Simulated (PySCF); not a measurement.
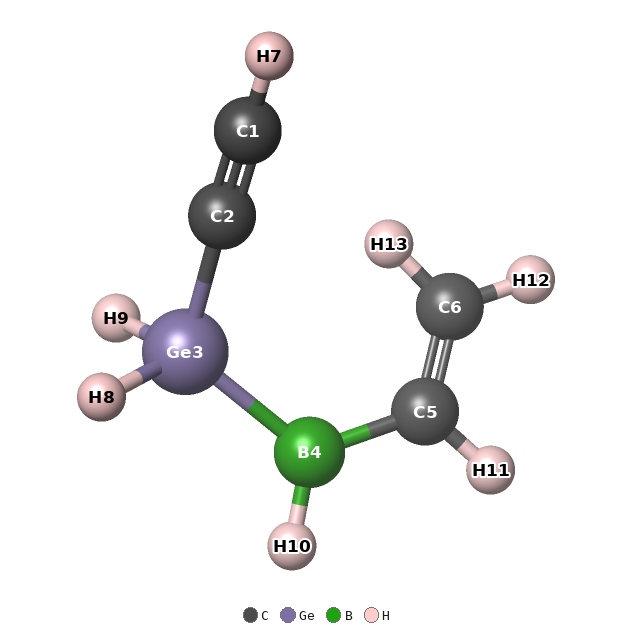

The geometry was computed by an optimisation with GFN2-xTB. No frequency run is at hand to confirm it as a minimum. Electric field gradients from the ground-state density, B3LYP/pcJ-1 (pcSseg-1 on Ge) (PySCF 2.14.0), non-relativistic apart from any core potentials.

Give the largest field-gradient component, the quadrupole coupling constant and the asymmetry for 73Ge at Ge3 (Q = −196 mb), 11B at B4 (Q = 40.59 mb), 2H at H7 (Q = 2.86 mb), 2H at H8 (Q = 2.86 mb), 2H at H9 (Q = 2.86 mb), 2H at H10 (Q = 2.86 mb).

```
atom  V_zz (a.u.)  e²qQ/h (MHz)     η
 Ge3        1.183         −54.5  0.91
  B4        0.549          5.24  0.18
  H7        0.375         0.252  0.00
  H8        0.155         0.104  0.03
  H9        0.153         0.103  0.03
 H10        0.231         0.155  0.11
```

The geometry is semi-empirical. Around B, Ge such bond lengths and angles can be off by a tenth of an ångström or more and by several degrees, and values that hang on the shape move with them.

Time and hardware: the PySCF run behind this (13 atoms in its input) took 96 s of wall time on one thread of Arm Neoverse N1, with a peak memory of 0.98 GiB. The host was shared with other jobs.
